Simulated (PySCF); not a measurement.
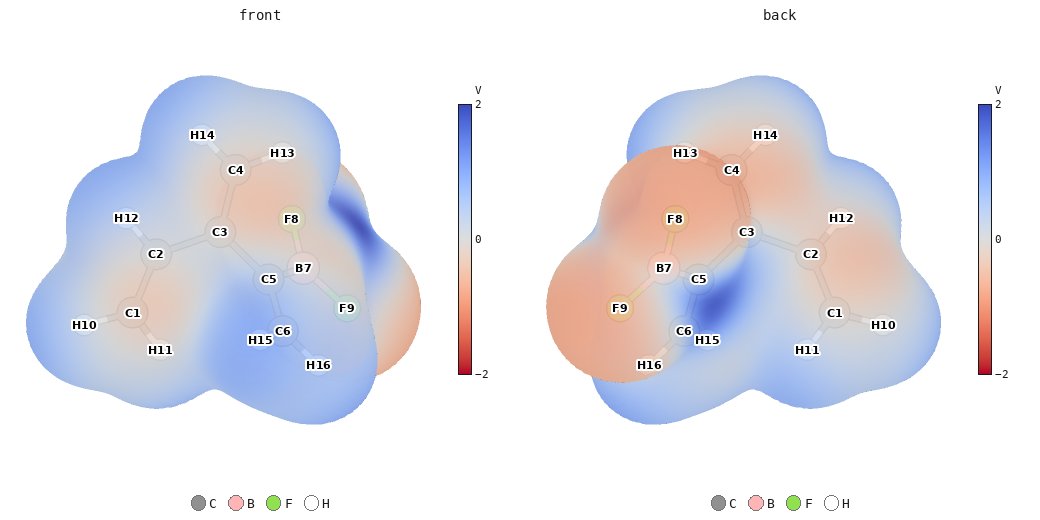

*C$_{6}$H$_{7}$BF$_{2}$ (SMILES C=CC(=C)C(=C)B(F)F). The molecular electrostatic potential painted on the density surface at 0.002 e/bohr³, seen from the front and from behind; the colour scale runs from red (negative) to blue (positive).*

Geometry: GFN2-xTB.

Level of theory: PySCF, B3LYP/def2-SVPD, SCF density, gas phase.

Input

```
{"job": {"kind": "uv", "xc": "B3LYP", "basis": "def2-SVPD", "nstates": 8, "ntriplets": 3}, "charge": 0, "multiplicity": 1}
C      1.628076    -1.396699     0.944919
C      1.630107    -0.145114     0.502430
C      0.455877     0.621765     0.101681
C      0.546282     1.933986    -0.126784
C     -0.846623    -0.073289    -0.051175
C     -0.953574    -1.142179    -0.849599
B     -2.095434     0.465147     0.711213
F     -2.076667     1.504266     1.522801
F     -3.283593    -0.103992     0.605059
H      2.538820    -1.888860     1.240458
H      0.721751    -1.972017     1.035158
H      2.562382     0.402531     0.450017
H     -0.311042     2.519951    -0.408566
H      1.482937     2.457727    -0.038791
H     -0.110151    -1.529093    -1.398623
H     -1.896747    -1.645185    -0.984127
```

Command:

```sh
OMP_NUM_THREADS=1 python probes_run.py task.json out
```

### Where is the surface potential most negative and most positive?

The most negative region (about −0.8 V) lies over F8 and F9, the most positive (about +1.8 V) over B7.

### How polar is the molecule by this calculation?

Its dipole moment is 2.11 D.

The TDDFT B3LYP/def2-SVPD run behind this (16 atoms in its input) needed 1.8 min (wall time) on one thread of Arm Neoverse N1, with a peak memory of 1 GiB. The host was shared with other jobs.
